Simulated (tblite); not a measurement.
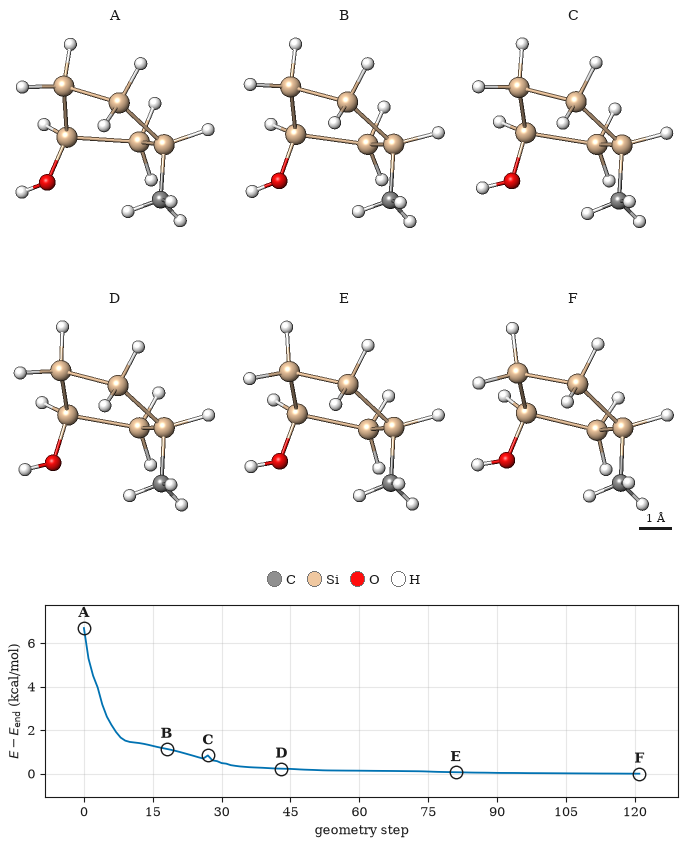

Frames of a relaxation of CH₁₂OSi₅, marked on the history of the run. The picture is a ball-and-stick view, seen from a free direction.

Computed with tblite, GFN2-xTB geometry optimisation, gas phase. 

> What happens along the run?

The energy falls by 6.69 kcal/mol in 121 geometry steps. The atom that moves furthest after the best rigid fit is an H atom (0.63 Å). By element the largest moves are H 0.63 Å, O 0.48 Å, Si 0.30 Å, C 0.12 Å. Near-neighbour distances that change, for instance: C–Si 1.862 → 1.908 Å, Si–Si 2.308 → 2.351 Å, H–Si 1.496 → 1.468 Å, Si–Si 2.319 → 2.339 Å. Among the angles between lasting bonds that change: O–Si–Si 111.2° → 99.6°, Si–Si–Si 100.9° → 108.0°, H–Si–H 110.6° → 103.7°. Among other motions, torsion angles change about O–Si by about 50°. Cost: 1.5 s on 1 thread of Arm Neoverse V1, with other jobs on the host. From step 0 to 18: an H atom moves most (0.16 Å), energy −5.55 kcal/mol. From step 18 to 27: an H atom moves most (0.23 Å), energy −0.30 kcal/mol. From step 27 to 43: an H atom moves most (0.13 Å), energy −0.61 kcal/mol. From step 43 to 81: H atoms move most (0.19 Å), energy −0.16 kcal/mol. From step 81 to 121: an H atom moves most (0.20 Å), energy −0.07 kcal/mol.
